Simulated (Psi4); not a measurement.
# C2HCl3 (trichloroethylene): r2SCAN/6-31G(d) (spherical functions)

What is the energy change on altering one bond length of C2HCl3 (trichloroethylene) at r2SCAN/6-31G* (spherical functions)? 

The results are computed with Psi4 1.11.

## (1) Starting point

C2HCl3 has 6 atoms, charge 0, and is taken as a singlet. SMILES: `ClC=C(Cl)Cl`. The shape is that of a PBE0-D4/def2-TZVP optimisation.

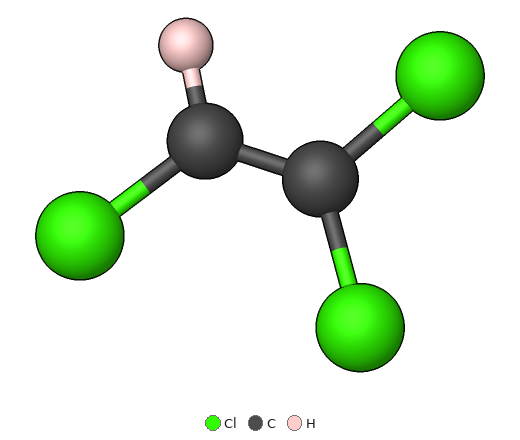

The structure, seen from a chosen angle (chlorine green, carbon dark grey, hydrogen pink).

## (2) A single-point energy at r2SCAN/6-31G(d) (spherical functions)

job.py reads:

```python
import psi4

psi4.set_memory(2200000000)
psi4.set_num_threads(1)
psi4.set_output_file('run.log', False)

molecule = psi4.geometry("""
0 1
Cl    -0.086050    -1.850510     1.071670
C      0.267110    -0.248280     0.621290
C     -0.168550     0.318890    -0.498910
Cl    -1.143180    -0.468680    -1.650530
Cl     0.246250     1.942420    -0.857320
H      0.884420     0.306170     1.313800
symmetry c1
""")

options = {'basis': '6-31G*', 'puream': True, 'e_convergence': 1e-09, 'd_convergence': 1e-08, 'scf_type': 'pk', 'dft_radial_points': 99, 'dft_spherical_points': 590}
psi4.set_options(options)

result = psi4.energy("r2scan")
print(f'total energy {result:.8f} hartree = {result * 27.211386:.5f} eV')
```

Started as:

```sh
$ python job.py
```

run.log:

```text
[...]
  Running in c1 symmetry.
[...]
  Nuclear repulsion =  319.881880798963266
[...]
  Multiplicity = 1
[...]
  Nalpha       = 32
  Nbeta        = 32
[...]
    Number of basis functions: 84
[...]
   @RKS iter   1: -1457.04867912260261    2.33876e-01   5.91937e-03 DIIS/ADIIS
[...]
   @RKS iter  12: -1457.18357354612544   -1.13687e-12   4.26538e-09 DIIS
[...]
    Orbital Energies [Eh]
    ---------------------
    Doubly Occupied:
       1A   -101.222412     2A   -101.222237     3A   -101.216129
       4A    -10.176353     5A    -10.126049     6A     -9.399237
       7A     -9.399011     8A     -9.392822     9A     -7.145737
      10A     -7.145451    11A     -7.139030    12A     -7.134533
      13A     -7.134490    14A     -7.134296    15A     -7.133873
      16A     -7.128550    17A     -7.127700    18A     -0.915525
      19A     -0.853085    20A     -0.819778    21A     -0.705382
      22A     -0.553906    23A     -0.489190    24A     -0.470288
      25A     -0.409506    26A     -0.408865    27A     -0.341764
      28A     -0.330573    29A     -0.318059    30A     -0.310104
      31A     -0.295692    32A     -0.233415
[...]
  @RKS Final Energy: -1457.18357354612544
   => Energetics <=
    Nuclear Repulsion Energy =            319.8818807989632660
    One-Electron Energy =               -2645.5642058212356460
    Two-Electron Energy =                 964.3679375702572543
    DFT Exchange-Correlation Energy =     -95.8691860941102902
    Empirical Dispersion Energy =           0.0000000000000000
    VV10 Nonlocal Energy =                  0.0000000000000000
    Total Energy =                      -1457.1835735461254444
[...]
 Multipole Moments:
 ------------------------------------------------------------------------------------
     Multipole            Electronic (a.u.)      Nuclear  (a.u.)        Total (a.u.)
 ------------------------------------------------------------------------------------
 L = 1.  Multiply by 2.5417464519 to convert [e a0] to [Debye]
 Dipole X            :         -1.0736208            1.2792536            0.2056328
 Dipole Y            :         -0.2995360            0.4645847            0.1650487
 Dipole Z            :         -1.6423988            1.8860095            0.2436108
 Magnitude           :                                                    0.3589877
[...]
```

The script printed:

```text
total energy -1457.18357355 hartree = -39651.98469 eV
```

It took 16 s on 1 thread of AMD EPYC 9R45 (Zen 5), shared host; peak memory 1.1 GiB.

## (3) The distorted shape

calc.py reads:

```python
import psi4

psi4.set_memory(2200000000)
psi4.set_num_threads(1)
psi4.core.set_output_file('output.dat', False)

molecule = psi4.geometry("""
0 1
Cl
C 1 1.701383
C 2 1.329033 1 123.84581
Cl 3 1.701881 2 124.09636 1 -0.00679
Cl 3 1.713583 2 120.08406 1 179.99304
H 2 2.377701 3 120.55577 4 179.99209
symmetry c1
no_reorient
no_com
""")

options = {'basis': '6-31G*', 'puream': True, 'e_convergence': 1e-09, 'd_convergence': 1e-08, 'scf_type': 'pk', 'dft_radial_points': 99, 'dft_spherical_points': 590}
psi4.set_options(options)

e = psi4.energy("r2scan", molecule=molecule)
print(f'total energy {e:.8f} hartree = {e * 27.211386:.5f} eV')
for k, v in sorted(psi4.core.scalar_variables().items()):
    print(f'{k:45s} {v:18.10f}')
```

Started as:

```sh
$ python calc.py
```

output.dat:

```text
[...]
  Running in c1 symmetry.
[...]
  Nuclear repulsion =  315.320198589235190
[...]
  Multiplicity = 1
[...]
  Nalpha       = 32
  Nbeta        = 32
[...]
    Number of basis functions: 84
[...]
   @RKS iter   1: -1456.69681802619652    3.52794e-01   7.31976e-03 ADIIS/DIIS
[...]
   @RKS iter  15: -1457.00188374688582   -2.95586e-12   1.47117e-09 DIIS
[...]
    Orbital Energies [Eh]
    ---------------------
    Doubly Occupied:
       1A   -101.239312     2A   -101.228814     3A   -101.218600
       4A    -10.181901     5A    -10.165943     6A     -9.415231
       7A     -9.405623     8A     -9.395388     9A     -7.161325
      10A     -7.152249    11A     -7.151059    12A     -7.150360
      13A     -7.142088    14A     -7.140905    15A     -7.140536
      16A     -7.130630    17A     -7.130270    18A     -0.918075
      19A     -0.862790    20A     -0.820388    21A     -0.703340
      22A     -0.535146    23A     -0.479722    24A     -0.457383
      25A     -0.411442    26A     -0.361450    27A     -0.351356
      28A     -0.330949    29A     -0.318751    30A     -0.299404
      31A     -0.266857    32A     -0.236576
[...]
  @RKS Final Energy: -1457.00188374688582
   => Energetics <=
    Nuclear Repulsion Energy =            315.3201985892351900
    One-Electron Energy =               -2636.0719798658278705
    Two-Electron Energy =                 959.4069219190162130
    DFT Exchange-Correlation Energy =     -95.6570243893092140
    Empirical Dispersion Energy =           0.0000000000000000
    VV10 Nonlocal Energy =                  0.0000000000000000
    Total Energy =                      -1457.0018837468858237
[...]
 Multipole Moments:
 ------------------------------------------------------------------------------------
     Multipole            Electronic (a.u.)      Nuclear  (a.u.)        Total (a.u.)
 ------------------------------------------------------------------------------------
 L = 1.  Multiply by 2.5417464519 to convert [e a0] to [Debye]
 Dipole X            :          0.0000362           -0.0000437           -0.0000075
 Dipole Y            :         -3.3454859            3.4297652            0.0842793
 Dipole Z            :         -0.9140982            0.7369722           -0.1771260
 Magnitude           :                                                    0.1961546
[...]
```

The script printed:

```text
total energy -1457.00188375 hartree = -39647.04066 eV
CURRENT ENERGY                                  -1457.0018837469
CURRENT REFERENCE ENERGY                        -1457.0018837469
DD SOLVATION ENERGY                                 0.0000000000
DFT FUNCTIONAL TOTAL ENERGY                     -1457.0018837469
DFT TOTAL ENERGY                                -1457.0018837469
DFT VV10 ENERGY                                     0.0000000000
DFT XC ENERGY                                     -95.6570243893
GRID ELECTRONS ALPHA                               32.0000001369
GRID ELECTRONS BETA                                32.0000001369
GRID ELECTRONS TOTAL                               64.0000002739
NUCLEAR REPULSION ENERGY                          315.3201985892
ONE-ELECTRON ENERGY                             -2636.0719798658
PCM POLARIZATION ENERGY                             0.0000000000
PE ENERGY                                           0.0000000000
SCF ITERATION ENERGY                            -1457.0018837469
SCF ITERATIONS                                     15.0000000000
SCF TOTAL ENERGY                                -1457.0018837469
TWO-ELECTRON ENERGY                               959.4069219190
XC GRID RADIAL POINTS                              99.0000000000
XC GRID SPHERICAL POINTS                          590.0000000000
XC GRID TOTAL POINTS                           321879.0000000000
```

Wall time 18 s (1 thread of AMD EPYC 9R45 (Zen 5), shared host); peak memory 1.1 GiB.

## (4) Outcome

At r2SCAN/6-31G* (spherical functions):

| quantity | value |
| --- | --- |
| first shape: total energy | -1457.18357 Eh |
| first shape: dipole moment | 0.91 D |
| first shape: HOMO energy | -6.35 eV |
| first shape: LUMO energy | -1.39 eV |
| first shape: HOMO–LUMO gap | 4.97 eV |
| distorted shape: total energy | -1457.00188 Eh |
| distorted shape: dipole moment | 0.50 D |
| distorted shape: HOMO energy | -6.44 eV |
| distorted shape: LUMO energy | -4.98 eV |
| distorted shape: HOMO–LUMO gap | 1.46 eV |
| energy change with the C2–H6 bond stretched from 1.081 to 2.378 Å | 4.944 eV |

**Reading.** One bond (distorted shape) is far stretched, which a spin-restricted single reference describes badly; a broken-symmetry solution may lie lower. With the C2–H6 bond stretched from 1.081 to 2.378 Å the energy rises by 4.94 eV (477 kJ/mol). The first shape isn't relaxed at this level, so the change isn't measured from a minimum. A restricted reference can't describe the breaking bond well at this length.
